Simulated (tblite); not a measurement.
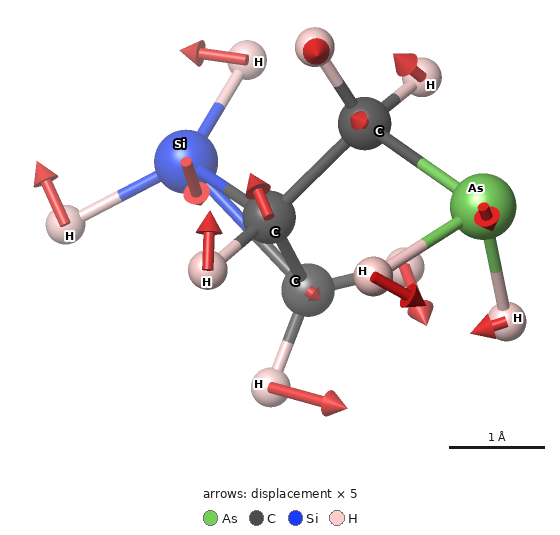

This is a relaxation of C3H9AsSi. The starting structure is drawn; red arrows show the displacements, magnified 5 times. The two geometries are superimposed by the best rigid fit.

The picture is a ball-and-stick view, seen from a free direction.

Theory: tblite, GFN2-xTB geometry optimisation, gas phase. 

Q: What happened in the run?

A: The largest move after the best rigid fit is that of an H atom, 0.20 Å. By element the largest moves are H 0.20 Å, Si 0.17 Å, C 0.12 Å, As 0.08 Å. Among the contacts that change: As–H 1.566 → 1.504 Å, C–C 1.497 → 1.532 Å, C–H 1.117 → 1.084 Å, H–Si 1.476 → 1.451 Å. Bond angles that change, for instance: C–Si–H 107.9° → 118.7°, H–C–H 120.9° → 111.5°, C–Si–H 109.0° → 117.8°. After 59 geometry steps the energy has fallen by 37.7 kJ/mol.

Time and hardware: the GFN2-xTB geometry optimisation behind this (14 atoms in its input) took 0.5 s (wall time) on one thread of Arm Neoverse N1, with a peak memory of 0.18 GiB. The host was shared, so the time is rough.
